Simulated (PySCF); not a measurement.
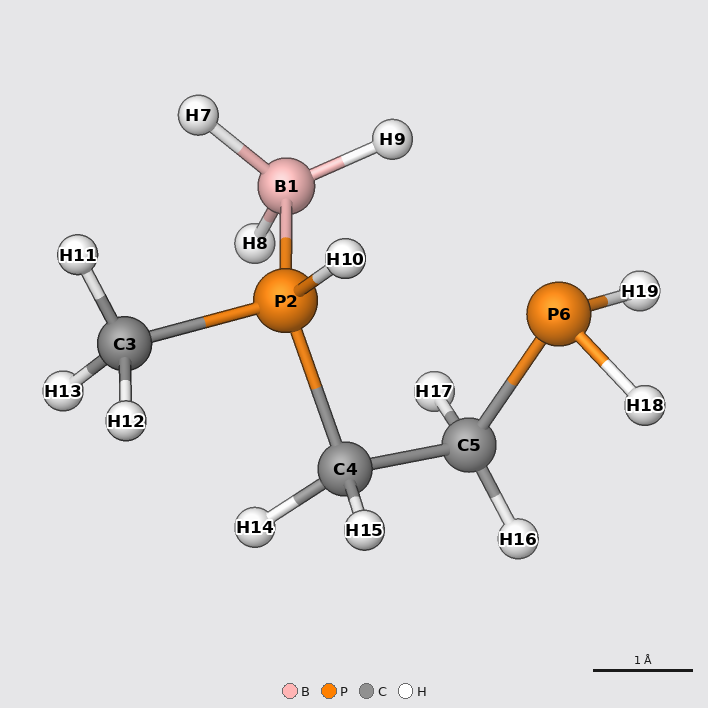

Geometry: a frame of a GFN2-xTB molecular-dynamics simulation, not a minimum.

Give these bond angles: B1–P2–C3, B1–P2–C4, B1–P2–H10, P2–B1–H9, C3–P2–H10, C4–C5–P6, C4–C5–H16, C5–C4–H14, C5–C4–H15, C5–P6–H18, C5–P6–H19, P6–C5–H16.

```tsv
angle	degrees
B1–P2–C3	117.2
B1–P2–C4	113.0
B1–P2–H10	118.7
P2–B1–H9	102.6
C3–P2–H10	97.3
C4–C5–P6	106.3
C4–C5–H16	110.5
C5–C4–H14	122.2
C5–C4–H15	111.8
C5–P6–H18	88.7
C5–P6–H19	91.9
P6–C5–H16	120.2
```

The PBE0/pcSseg-1 NMR shielding run behind this (19 atoms in its input) took 72 s of wall time on one thread (processor not recorded).
